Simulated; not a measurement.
CHI3 (SMILES IC(I)I)

The calculation's input:

```
crystal:
  periodic: [false, false, false]
  atoms:
    - {symbol: C, position_ang: [-0.110873, 0.261371, -0.368354]}
    - {symbol: I, position_ang: [-1.753199, 0.147654, 1.034177]}
    - {symbol: I, position_ang: [1.594341, -0.927345, 0.228643]}
    - {symbol: I, position_ang: [-0.718530, -0.098761, -2.412432]}
    - {symbol: H, position_ang: [0.229882, 1.301531, -0.340426]}
basis:
  gaussian: {orbitals: def2-TZVPD}
hamiltonian: {xc: pbe0}
output: {forces: true, orbitals: {seedname: orbitals}}
```

Run with:

```sh
dft run input.yaml --threads 1 --pin off --max-ram 2610MiB --events-out events.jsonl --progress --plain --runs-dir runs
```

Geometry: r2SCAN-D4/def2-SVP; core potentials replace the inner electrons of I.

The calculation used isolated molecule in a Gaussian basis; Kohn-Sham density functional theory, functional PBE0.

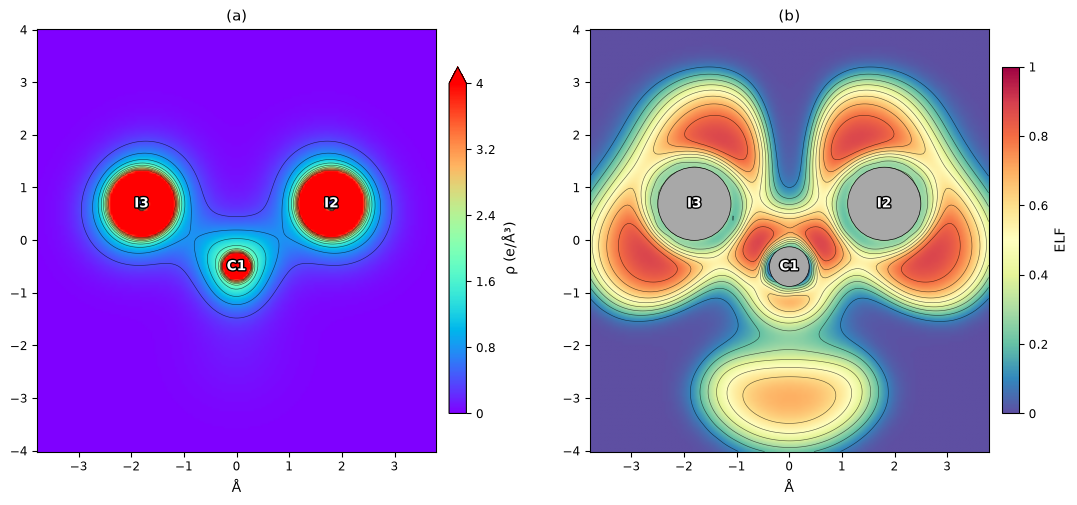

Figure 1. (a) electron density; (b) electron localisation function on the plane of atoms I2, C1 and I3. Grey discs cover the atomic cores in the ELF map.

Read the bonding off the picture.

Answer. The section cuts through C and I sites.
C–I (2.16 Å): ρ is about 0.79 e/Å³ halfway; the ELF peaks at about 0.90 between the atoms; localised, covalent bonding.
The ELF also peaks beside I3 and I2, away from the bonds: lone-pair regions.

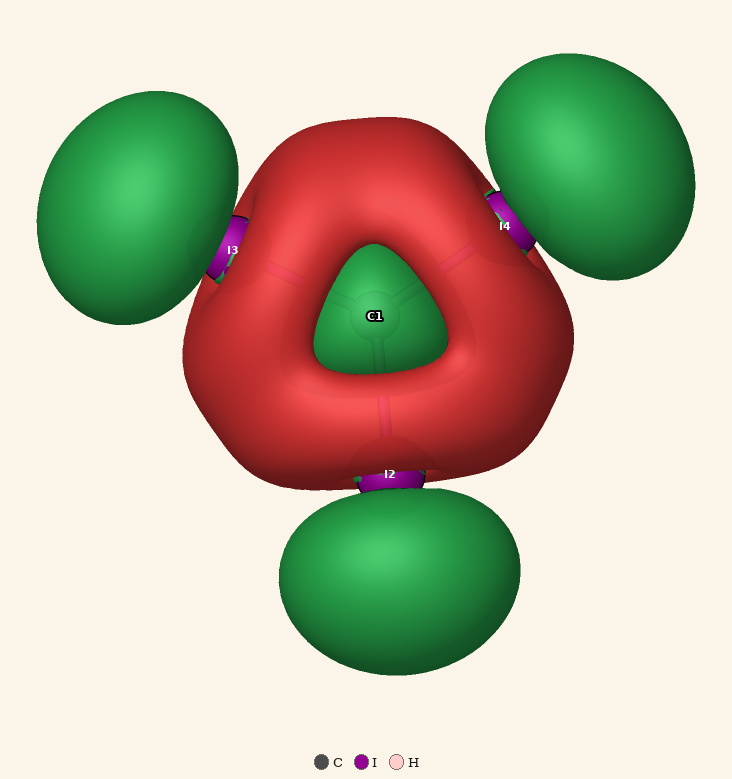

Figure 2. The LUMO at ±0.04 Å⁻³ᐟ² (green and red are the two phases), seen at a tilt.

Describe this orbital and give its energy.

Answer. By Hirshfeld shares it lies mainly on I2 (about 25 %), I3 (about 25 %), I4 (about 25 %) and C1 (about 20 %). Its energy is −2.92 eV.

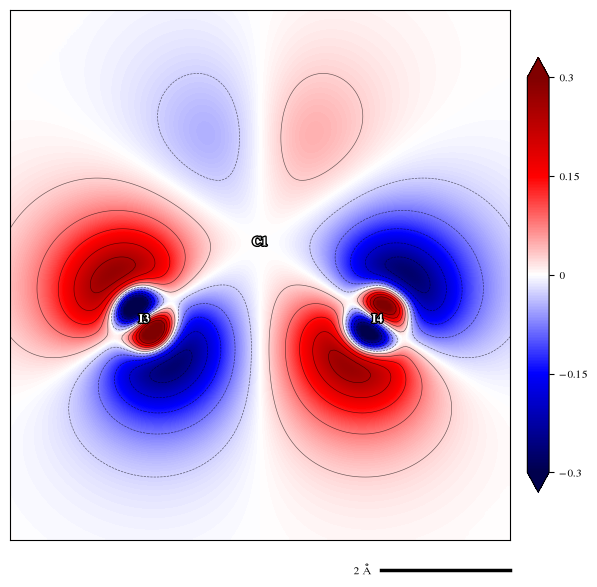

Figure 3. The HOMO on the plane of atoms I3, C1 and I4 (values in Å⁻³ᐟ²; the overall sign is arbitrary).

Where does this orbital lie, and at what energy?

Answer. Its weight (Hirshfeld) is mainly on I2 (about 35 %), I3 (about 35 %) and I4 (about 35 %); largely a combination of lone pairs on I2, I3 and I4. Its energy is −7.31 eV.

The run behind this (5 atoms in its input) took 23 s of wall time on one thread of Arm Neoverse V2. The host was shared with other jobs. The program was a development build.
